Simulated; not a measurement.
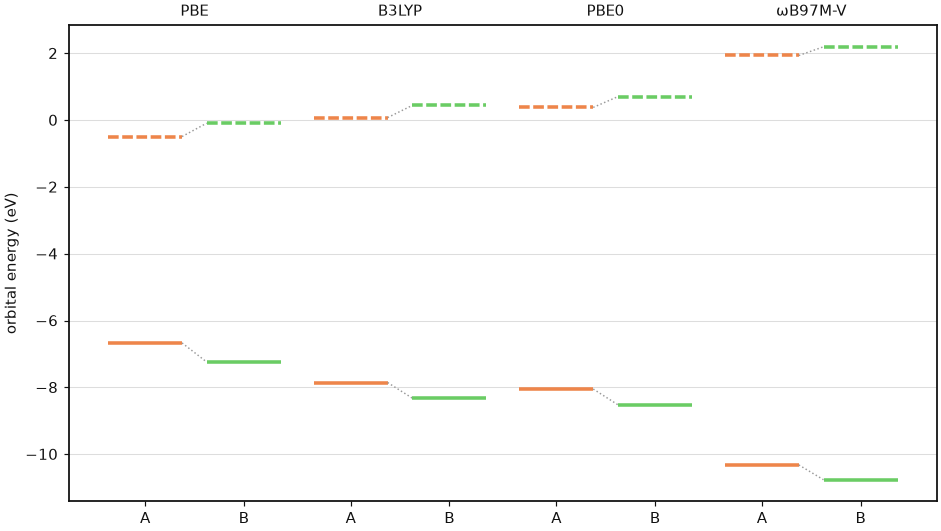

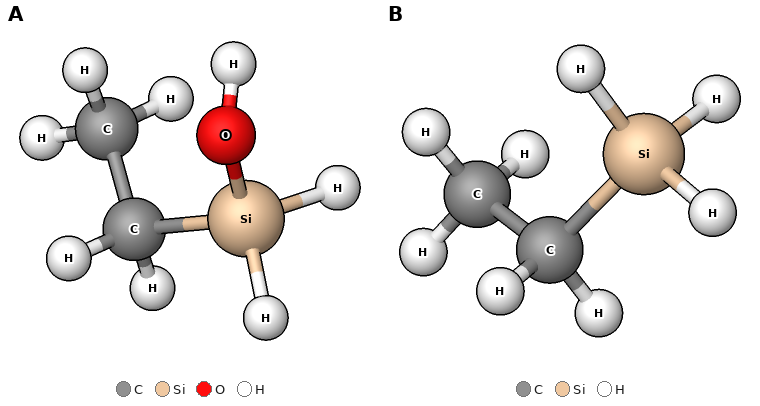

One change: A, C₂H₈OSi (SMILES CC[SiH2]O), becomes B, C₂H₈Si (SMILES CC[SiH3]). OH on Si is replaced by H. HOMO (solid) and LUMO (dashed) computed in def2-TZVPP at PBE0-D4/def2-TZVP geometries, both minima by their frequencies, gas phase. Empty levels above zero depend strongly on the basis.

Q: What does the change do to HOMO and LUMO?

A: PBE: the HOMO falls by 0.57 eV, the LUMO rises by 0.40 eV, and the separation goes from 6.18 to 7.15 eV. B3LYP: the HOMO falls by 0.47 eV, the LUMO rises by 0.36 eV, and the separation goes from 7.93 to 8.76 eV. PBE0: the HOMO falls by 0.47 eV, the LUMO rises by 0.32 eV, and the separation goes from 8.43 to 9.22 eV. ωB97M-V: the HOMO falls by 0.44 eV, the LUMO rises by 0.26 eV, and the separation goes from 12.26 to 12.96 eV.

Q: Do the functionals agree on the effect?

A: They agree on the direction for both levels; the HOMO shift lies between −0.57 and −0.44 eV and the LUMO shift between 0.26 and 0.40 eV, while the separations themselves differ by up to 6.1 eV between functionals.

Known limits of this run: one conformer of each flexible molecule.
